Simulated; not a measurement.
# Structure: 1T-CdF₂ bilayer

1T-CdF₂ bilayer; a = 3.536 Å in the plane. This is the relaxed structure, by PBE with D3(BJ) dispersion.

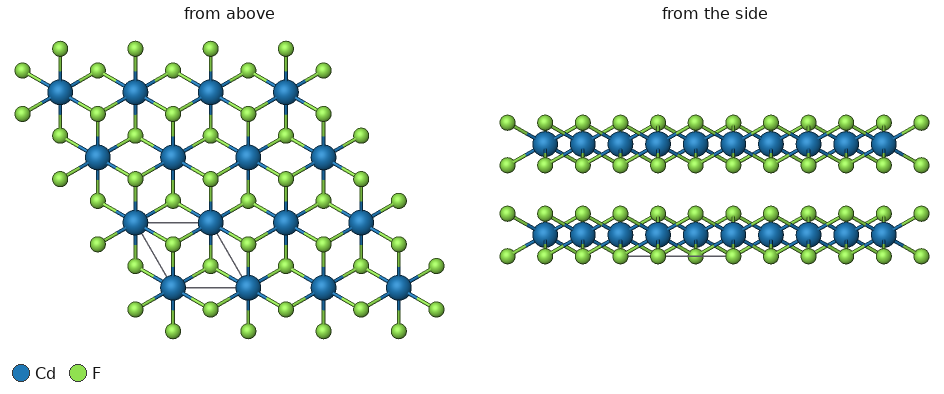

Two layers lie on one another. The gap between them, from the highest nuclei of one to the lowest of the next, measures 2.28 Å, and no bonds cross it. The closest atoms on its two sides are 3.06 Å apart. Around each Cd lie six F, 2.27 Å away.

Measured cost: 87 s on 4 threads of Arm Neoverse V2, shared host (cell relaxation, PBE-D3(BJ), CdF2, 6 atoms, k-mesh 12×12×1, cutoff 420 eV).
